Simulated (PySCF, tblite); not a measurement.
# ethenone (C₂H₂O): dynamics, then NMR shifts and electronic excitations on frames, part 2 of 2

tblite 0.8.0 and PySCF 2.14.0. Atoms count from 0. Earlier steps stand in the parts before.

## Step 9: Nuclear shieldings: 800 fs, PBE0/pcSseg-1

Job settings and geometry (Å):

```
{"job": {"kind": "nmr", "xc": "PBE0", "basis": "pcSseg-1", "pop": false}, "charge": 0, "multiplicity": 1}
C      0.292700    -0.790000    -2.592300
C     -0.034700    -2.060900    -2.566700
O     -0.463700    -3.136400    -2.376300
H     -0.538100    -0.206400    -2.450500
H      1.213300    -0.417200    -2.848200
```

Level: GIAO PBE0/pcSseg-1 NMR shielding, non-relativistic, gas phase.

Log:

```text
coarse grid: 4504 points
cycle   1  E = -152.2914264102  dE =  5.015e-01  |g| = 6.455e-01  |ddm| = 2.056e+00
cycle   2  E = -152.0691400492  dE =  2.223e-01  |g| = 1.289e+00  |ddm| = 1.061e+00
cycle   3  E = -152.3642483909  dE = -2.951e-01  |g| = 1.955e-01  |ddm| = 7.571e-01
cycle   4  E = -152.3730010544  dE = -8.753e-03  |g| = 5.221e-02  |ddm| = 1.576e-01
cycle   5  E = -152.3736206707  dE = -6.196e-04  |g| = 1.218e-02  |ddm| = 4.609e-02
cycle   6  E = -152.3736574473  dE = -3.678e-05  |g| = 1.723e-03  |ddm| = 9.875e-03
cycle   7  E = -152.3736580863  dE = -6.389e-07  |g| = 2.033e-04  |ddm| = 1.314e-03
final grid: 44368 points
cycle   8  E = -152.4027826229  dE =  3.799e-06  |g| = 1.085e-02  |ddm| = 1.207e-02
cycle   9  E = -152.4026973199  dE =  8.530e-05  |g| = 2.376e-02  |ddm| = 1.802e-02
cycle  10  E = -152.4028043142  dE = -1.070e-04  |g| = 9.314e-04  |ddm| = 1.328e-02
cycle  11  E = -152.4028045221  dE = -2.079e-07  |g| = 1.913e-04  |ddm| = 8.317e-04
cycle  12  E = -152.4028045278  dE = -5.752e-09  |g| = 8.289e-05  |ddm| = 1.438e-04
cycle  13  E = -152.4028045297  dE = -1.825e-09  |g| = 1.288e-05  |ddm| = 7.078e-05
cycle  14  E = -152.4028045297  dE = -4.832e-11  |g| = 9.189e-07  |ddm| = 1.163e-05
converged SCF energy = -152.4028045297

GIAO shielding tensors (ppm)
atom      isotropic    diamagn.    paramagn.     s11        s22        s33       span
  0 C      190.622     257.612     -66.990    144.383    183.519    243.964     99.581
  1 C      -16.801     262.686    -279.487   -106.962    -70.841    127.399    234.361
  2 O      -41.157     400.759    -441.916   -241.418     -7.074    125.020    366.439
  3 H       30.526      34.106      -3.580     26.909     30.361     34.308      7.399
  4 H       30.785      30.390       0.396     27.357     27.838     37.161      9.804
```

Wall time 4.6 s (1 thread of Intel Xeon at 2.50GHz, shared host); peak memory 0.34 GiB.

This run: δ C1 203.7, C0 -3.7, O2 377.2, H3 1.19, H4 0.93 ppm.

## Step 10: Ultraviolet spectrum: 800 fs, PBE0/def2-SVPD

Job settings and geometry (Å):

```
{"job": {"kind": "uv", "xc": "PBE0", "basis": "def2-SVPD", "nstates": 5, "ntriplets": 0}, "charge": 0, "multiplicity": 1}
C      0.292700    -0.790000    -2.592300
C     -0.034700    -2.060900    -2.566700
O     -0.463700    -3.136400    -2.376300
H     -0.538100    -0.206400    -2.450500
H      1.213300    -0.417200    -2.848200
```

Level: TDDFT PBE0/def2-SVPD, vertical, gas phase, core orbitals frozen in the response.

Log:

```text
coarse grid: 4504 points
cycle   1  E = -152.2034473604  dE =  4.812e-01  |g| = 6.197e-01  |ddm| = 2.880e+00
cycle   2  E = -151.9905673140  dE =  2.129e-01  |g| = 1.242e+00  |ddm| = 1.307e+00
cycle   3  E = -152.2737733881  dE = -2.832e-01  |g| = 1.836e-01  |ddm| = 8.903e-01
cycle   4  E = -152.2817207559  dE = -7.947e-03  |g| = 4.765e-02  |ddm| = 2.155e-01
cycle   5  E = -152.2822651932  dE = -5.444e-04  |g| = 1.129e-02  |ddm| = 5.879e-02
cycle   6  E = -152.2822992959  dE = -3.410e-05  |g| = 1.440e-03  |ddm| = 1.599e-02
cycle   7  E = -152.2822997604  dE = -4.645e-07  |g| = 2.215e-04  |ddm| = 1.636e-03
final grid: 44368 points
cycle   8  E = -152.3110214653  dE =  3.058e-06  |g| = 1.009e-02  |ddm| = 3.117e-02
cycle   9  E = -152.3109441828  dE =  7.728e-05  |g| = 2.212e-02  |ddm| = 2.295e-02
cycle  10  E = -152.3110413587  dE = -9.718e-05  |g| = 8.309e-04  |ddm| = 1.587e-02
cycle  11  E = -152.3110415394  dE = -1.808e-07  |g| = 1.520e-04  |ddm| = 1.111e-03
cycle  12  E = -152.3110415431  dE = -3.651e-09  |g| = 7.048e-05  |ddm| = 2.011e-04
cycle  13  E = -152.3110415445  dE = -1.380e-09  |g| = 1.257e-05  |ddm| = 9.341e-05
cycle  14  E = -152.3110415445  dE = -4.837e-11  |g| = 9.906e-07  |ddm| = 1.690e-05
converged SCF energy = -152.3110415445

Static polarisability (au): isotropic 26.977, principal 20.187 20.774 39.969

Singlet excitations
state   eV       nm        f      main configurations
  1   3.9251    315.9   0.00062   H->L 0.99
  2   6.5263    190.0   0.03885   H->L+1 0.94
  3   7.6574    161.9   0.12897   H->L+2 0.76, H-1->L 0.16
  4   7.9363    156.2   0.02443   H->L+3 0.95
  5   8.5696    144.7   0.00074   H->L+4 0.97
```

Run time: 6.1 s. Hardware: 1 thread of Intel Xeon at 2.50GHz, shared host; peak memory 0.34 GiB.

In short: HOMO -7.24 eV, LUMO -1.10 eV; lowest singlet 3.93 eV.

## Step 11: Nuclear shieldings: 1000 fs, PBE0/pcSseg-1

Job settings and geometry (Å):

```
{"job": {"kind": "nmr", "xc": "PBE0", "basis": "pcSseg-1", "pop": false}, "charge": 0, "multiplicity": 1}
C      0.327200    -0.890300    -1.202900
C     -0.438000    -1.548100    -2.013200
O     -1.107900    -2.210500    -2.716900
H      0.709700    -1.312200    -0.213300
H      0.666500     0.186500    -1.440700
```

Level: GIAO PBE0/pcSseg-1 NMR shielding, non-relativistic, gas phase.

Log:

```text
coarse grid: 4504 points
cycle   1  E = -152.3002428187  dE =  4.000e-01  |g| = 6.204e-01  |ddm| = 2.017e+00
cycle   2  E = -152.0480864008  dE =  2.522e-01  |g| = 1.325e+00  |ddm| = 1.158e+00
cycle   3  E = -152.3683965235  dE = -3.203e-01  |g| = 1.794e-01  |ddm| = 8.560e-01
cycle   4  E = -152.3758032069  dE = -7.407e-03  |g| = 4.929e-02  |ddm| = 1.426e-01
cycle   5  E = -152.3763578218  dE = -5.546e-04  |g| = 1.363e-02  |ddm| = 4.542e-02
cycle   6  E = -152.3764066447  dE = -4.882e-05  |g| = 2.126e-03  |ddm| = 1.224e-02
cycle   7  E = -152.3764076759  dE = -1.031e-06  |g| = 2.858e-04  |ddm| = 1.694e-03
final grid: 44368 points
cycle   8  E = -152.4055014917  dE =  1.175e-05  |g| = 1.100e-02  |ddm| = 1.063e-02
cycle   9  E = -152.4054098152  dE =  9.168e-05  |g| = 2.456e-02  |ddm| = 1.931e-02
cycle  10  E = -152.4055236320  dE = -1.138e-04  |g| = 6.292e-04  |ddm| = 1.407e-02
cycle  11  E = -152.4055237391  dE = -1.070e-07  |g| = 1.518e-04  |ddm| = 6.063e-04
cycle  12  E = -152.4055237432  dE = -4.163e-09  |g| = 4.962e-05  |ddm| = 1.072e-04
cycle  13  E = -152.4055237439  dE = -6.106e-10  |g| = 7.247e-06  |ddm| = 3.586e-05
converged SCF energy = -152.4055237439

GIAO shielding tensors (ppm)
atom      isotropic    diamagn.    paramagn.     s11        s22        s33       span
  0 C      173.609     258.696     -85.087    143.227    175.938    201.662     58.436
  1 C      -16.310     258.738    -275.049   -103.636    -62.984    117.690    221.326
  2 O      -49.104     400.226    -449.330   -233.927    -59.999    146.614    380.541
  3 H       27.417      28.132      -0.715     23.724     26.743     31.784      8.060
  4 H       27.422      27.718      -0.296     23.755     26.395     32.115      8.360
```

Wall time 4.2 s (1 thread of Intel Xeon at 2.50GHz, shared host); peak memory 0.34 GiB.

In short: δ C1 203.2, C0 13.3, O2 385.2, H3 4.30, H4 4.30 ppm.

## Step 12: TDDFT and polarisability: 1000 fs, PBE0/def2-SVPD

Job settings and geometry (Å):

```
{"job": {"kind": "uv", "xc": "PBE0", "basis": "def2-SVPD", "nstates": 5, "ntriplets": 0}, "charge": 0, "multiplicity": 1}
C      0.327200    -0.890300    -1.202900
C     -0.438000    -1.548100    -2.013200
O     -1.107900    -2.210500    -2.716900
H      0.709700    -1.312200    -0.213300
H      0.666500     0.186500    -1.440700
```

Level: TDDFT PBE0/def2-SVPD, vertical, gas phase, core orbitals frozen in the response.

Log:

```text
coarse grid: 4504 points
cycle   1  E = -152.2134634922  dE =  3.800e-01  |g| = 5.942e-01  |ddm| = 2.599e+00
cycle   2  E = -151.9729668650  dE =  2.405e-01  |g| = 1.277e+00  |ddm| = 1.254e+00
cycle   3  E = -152.2789063950  dE = -3.059e-01  |g| = 1.684e-01  |ddm| = 9.007e-01
cycle   4  E = -152.2855941524  dE = -6.688e-03  |g| = 4.600e-02  |ddm| = 1.779e-01
cycle   5  E = -152.2861028961  dE = -5.087e-04  |g| = 1.256e-02  |ddm| = 6.067e-02
cycle   6  E = -152.2861475039  dE = -4.461e-05  |g| = 1.823e-03  |ddm| = 1.683e-02
cycle   7  E = -152.2861483087  dE = -8.048e-07  |g| = 2.800e-04  |ddm| = 2.062e-03
final grid: 44368 points
cycle   8  E = -152.3148447718  dE =  9.881e-06  |g| = 1.029e-02  |ddm| = 2.969e-02
cycle   9  E = -152.3147607408  dE =  8.403e-05  |g| = 2.299e-02  |ddm| = 2.241e-02
cycle  10  E = -152.3148652719  dE = -1.045e-04  |g| = 5.542e-04  |ddm| = 1.582e-02
cycle  11  E = -152.3148653624  dE = -9.058e-08  |g| = 1.180e-04  |ddm| = 7.522e-04
cycle  12  E = -152.3148653650  dE = -2.562e-09  |g| = 4.304e-05  |ddm| = 1.290e-04
cycle  13  E = -152.3148653655  dE = -4.725e-10  |g| = 7.608e-06  |ddm| = 4.556e-05
converged SCF energy = -152.3148653655

Static polarisability (au): isotropic 28.764, principal 20.969 22.382 42.941

Singlet excitations
state   eV       nm        f      main configurations
  1   3.7263    332.7   0.00002   H->L 1.00
  2   6.4577    192.0   0.02620   H->L+1 0.99
  3   7.5688    163.8   0.05543   H->L+2 0.67, H-1->L 0.30
  4   7.7346    160.3   0.00367   H->L+3 0.98
  5   8.5998    144.2   0.00007   H->L+4 0.91
```

It took 5.1 s on 1 thread of Intel Xeon at 2.50GHz, shared host; peak memory 0.34 GiB.

Key values: HOMO -7.26 eV, LUMO -1.33 eV; lowest singlet 3.73 eV.

## Step 13: Side by side: NMR shifts

Shifts (ppm), with basis size and wall time:

```
  frame     C1    C0    H4    H3     O2  functions   time
 250 fs  203.2   5.2  2.97  2.27  395.2         61  5.4 s
 425 fs  195.9   1.0  2.23  2.39  362.1         61  4.6 s
 625 fs  203.9   3.3  2.93  1.36  383.9         61  4.2 s
 800 fs  203.7  -3.7  0.93  1.19  377.2         61  4.6 s
1000 fs  203.2  13.3  4.30  4.30  385.2         61  4.2 s
```

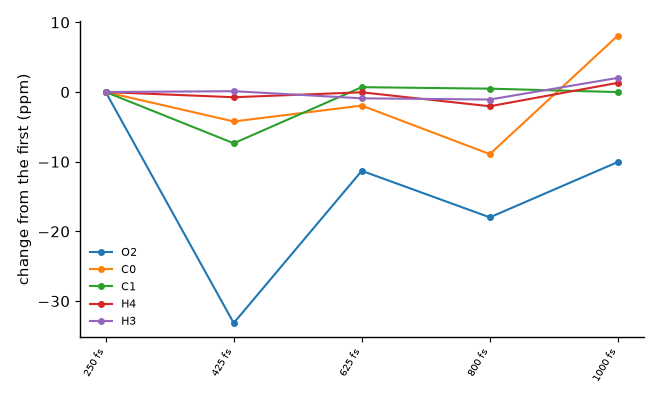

How the tabulated atoms move from run to run.

## Step 14: Run by run: electronic excitations

Excitations and ground-state properties, with basis size and wall time:

```
  frame  lowest singlet (eV)  brightest (eV)      f  gap (eV)  α (Å³)  μ (D)  functions   time
 250 fs                 3.67            7.43  0.055      5.87    4.18   1.89         79  6.5 s
 425 fs                 4.11            7.60  0.065      6.32    4.02   1.88         79    5 s
 625 fs                 3.90            7.58  0.043      6.13    4.09   2.09         79    6 s
 800 fs                 3.93            7.66  0.129      6.14    4.00   1.60         79  6.1 s
1000 fs                 3.73            7.57  0.055      5.92    4.26   1.84         79  5.1 s
```

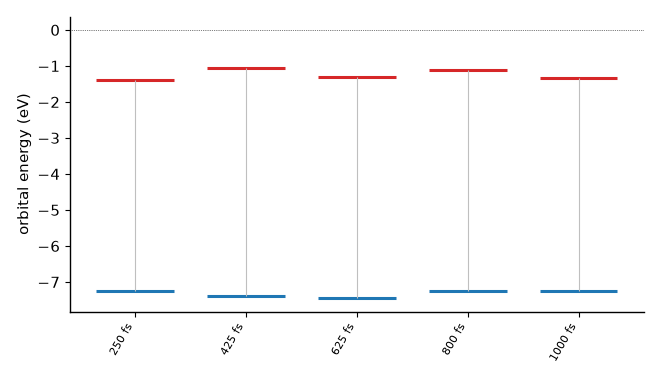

HOMO (blue) and LUMO (red) run by run.

## Step 15: Results

What follows sums up all 2 parts.

| quantity | value |
| --- | --- |
| thermostat | 600 K |
| mean temperature, second half | 627 K |
| mean potential energy above the minimum | 0.18 eV |
| ¹³C shifts against TMS (PBE0/pcSseg-1, 250 fs) | 203.2, 5.2 ppm |
| ¹H shifts against TMS (PBE0/pcSseg-1, 250 fs) | 2.97, 2.27 ppm |
| ¹⁷O shifts against H2O (PBE0/pcSseg-1, 250 fs) | 395.2 ppm |
| lowest singlet (PBE0/def2-SVPD, 250 fs) | 3.67 eV (338 nm), f = 0.000 |
| brightest single state of those computed | state 3, 7.43 eV, f = 0.055 |
| range of the shift of O2 | 362.1 to 395.2 ppm |
| range of the lowest singlet | 3.67 to 4.11 eV |

In words: In the second half the potential energy averages 0.18 eV above the minimum; equipartition over 9 harmonic modes at 600 K would give 0.23 eV. With 5 atoms the temperature swings widely (170 to 1060 K). Shifts at one fixed geometry are not the observed spectrum, which averages over the motion. In the first frame run (250 fs): The widest tensor belongs to O2: span 397 ppm, with a paramagnetic part of -460 ppm. The lowest singlet, at 3.67 eV, is HOMO→LUMO 1.00 and is dark; of the 5 states computed, the strongest absorption comes from state 3 at 7.43 eV. At PBE0/def2-SVPD, states above −ε(HOMO) (7.26 eV) lie where TDDFT describes them poorly and they hang on the basis; the brightest is among them. In ppm, O2 moves most: its shift spreads over 33.2 ppm, from 362.1 (425 fs) to 395.2 (250 fs). The lowest singlet runs from 3.67 eV (250 fs) to 4.11 eV (425 fs), while the orbital gap spans 5.87 to 6.32 eV. The lowest state need not be the same one in every run.
